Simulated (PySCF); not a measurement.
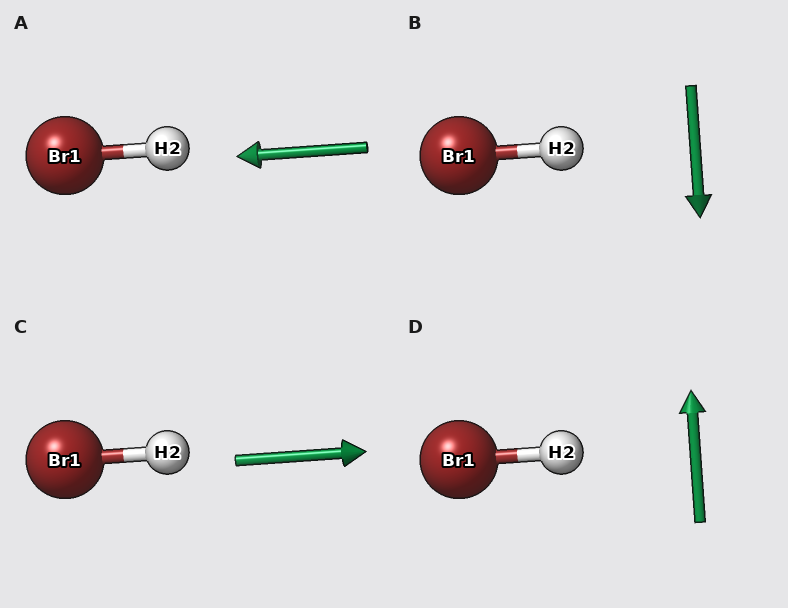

The same molecule four times, each with an arrow. Computed geometry: GFN2-xTB optimisation. No frequency run is at hand to confirm it as a minimum. Method: B3LYP/pcJ-1 (pcSseg-1 on Br), gas phase (PySCF 2.14.0).

Which arrow points along the dipole moment, from the negative to the positive end?

C. The dipole moment is 1.03 D; it points from the side of Br1 to the side of H2 (the outermost atoms at the two ends).

The geometry is semi-empirical. Around Br such bond lengths and angles can be off by a tenth of an ångström or more and by several degrees, and values that hang on the shape move with them.

The PySCF run behind this (2 atoms in its input) needed 0.5 s of wall time on one thread (processor not recorded).
